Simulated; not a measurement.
# Atomic calculation, with input and output: Mn⁺

- system: the manganese ion Mn⁺ in the configuration [Ar] 3d5 4s1 (open shells shared over both j by 2j + 1). The speed of light is set to 116.481 atomic units.
- method: Dirac Kohn-Sham, PBE, spin-unpolarised, spherical densities, point nucleus (the in-house radial solver)

Key numbers:

```tsv
quantity	value
outcome	converged
total energy	−1161.0557 hartree
kinetic energy	1182.2528 hartree
electron–nucleus energy	−2772.7248 hartree
Hartree energy	481.355241 hartree
exchange–correlation energy	−51.939062 hartree
radius at density 0.001 e/bohr³	3.95 bohr
SCF iterations	15
hardware	1 CPU thread, shared host
```

Notes:

The speed of light is 0.85 times its true value, so the relativistic shifts and splittings are not those of the real element.

Input file:
```
Z 25
configuration [Ar] 3d5 4s1
relativity Dirac
functional pbe,pbe
spin unpolarised
j_filling average
nucleus point
c 116.4806
```

Energies in input and log are in hartree, lengths in bohr.

Log:
```
1s1/2   1   2.0000        -237.32383074
2s1/2   1   2.0000         -27.78998515
2p1/2   1   2.0000         -23.83603383
2p3/2   1   4.0000         -23.30162517
3s1/2   1   2.0000          -3.48250849
3p1/2   1   2.0000          -2.35698058
3p3/2   1   4.0000          -2.29193607
3d3/2   1   2.0000          -0.54876086
3d5/2   1   3.0000          -0.54267680
4s1/2   1   1.0000          -0.43858007
Etot -1161.0557456107786
Ekin 1182.2528255933405
Encl -2772.7247500681497
Eh 481.3552408876684
Exc -51.9390620236378
err 1.7775381900994784e-09
it 15
```

Slater integrals of the outer shells (hartree):

```csv
integral,value
"F0(4s1/2,4s1/2)",0.3225
"F0(4s1/2,3d5/2)",0.4030
"G2(4s1/2,3d5/2)",0.0571
"F0(4s1/2,3d3/2)",0.4034
"G2(4s1/2,3d3/2)",0.0565
"F0(4s1/2,3p3/2)",0.4152
"G1(4s1/2,3p3/2)",0.0253
"F0(3d5/2,3d5/2)",0.7857
```

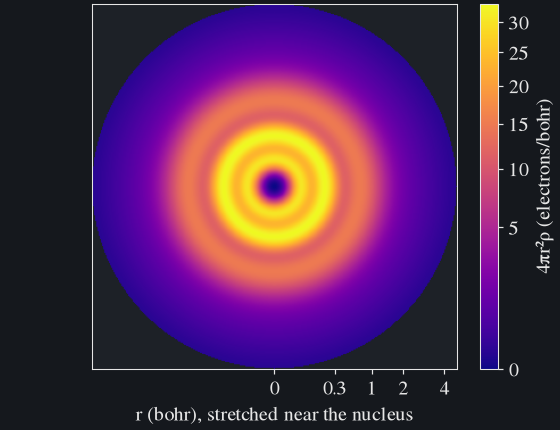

*The radial density 4πr²ρ as a disc about the nucleus, with the radius drawn as r to the power 0.4.*

There are 3 maxima, at r = 0.0421, 0.194 and 0.732 bohr, parted by minima at 0.0930 and 0.468 bohr, inside which lie 2.1 and 10.6 electrons. The configuration has 4 principal shells, so not every shell has a maximum of its own.

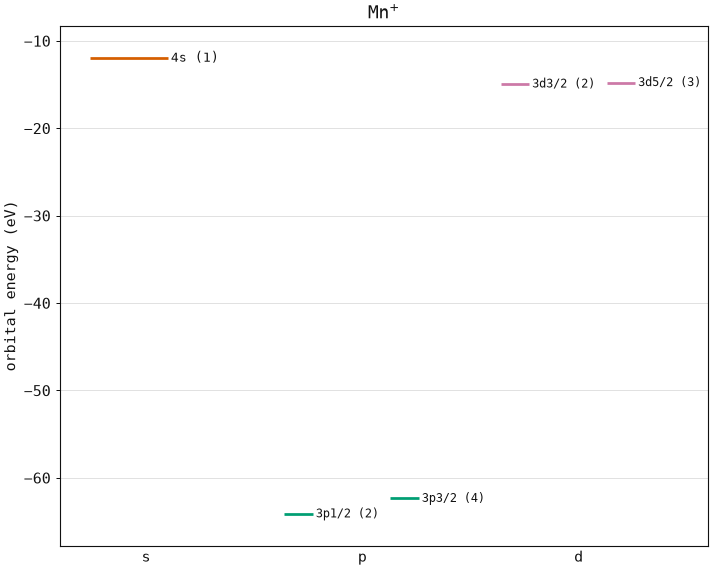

*The outer levels are drawn (occupations in brackets, the lower j at the left of each column).*

The highest occupied level is 4s at −11.9 eV. From the top down the occupied levels run 4s (−11.9 eV), 3d5/2 (−14.8 eV), 3d3/2 (−14.9 eV), 3p3/2 (−62.4 eV), 3p1/2 (−64.1 eV). Spin-orbit splittings: 3d 0.166 eV, 3p 1.77 eV.

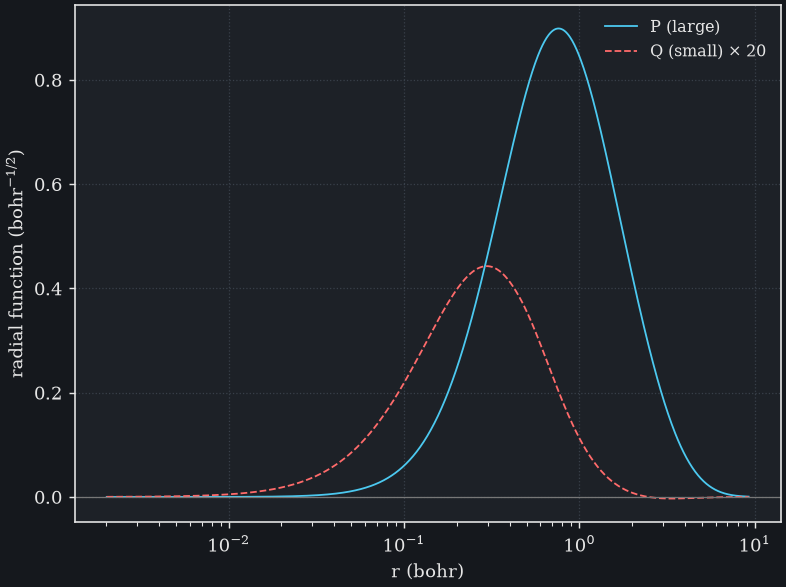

*The large and small radial components of one occupied spinor.*

It is 3d3/2. The spinor has κ = 2: the large component has l = 2 and 0 radial nodes, the small one has l = 1. The small component carries 0.023 % of the norm; ⟨r⟩ = 1.19 bohr and the eigenvalue is −14.9 eV. The nodes of P give n − l − 1 and its extent picks the shell; Q has as many nodes as P for κ < 0 and one more for κ > 0.

Cost: the run behind this took 0.11 s of wall time on one thread (processor not recorded).
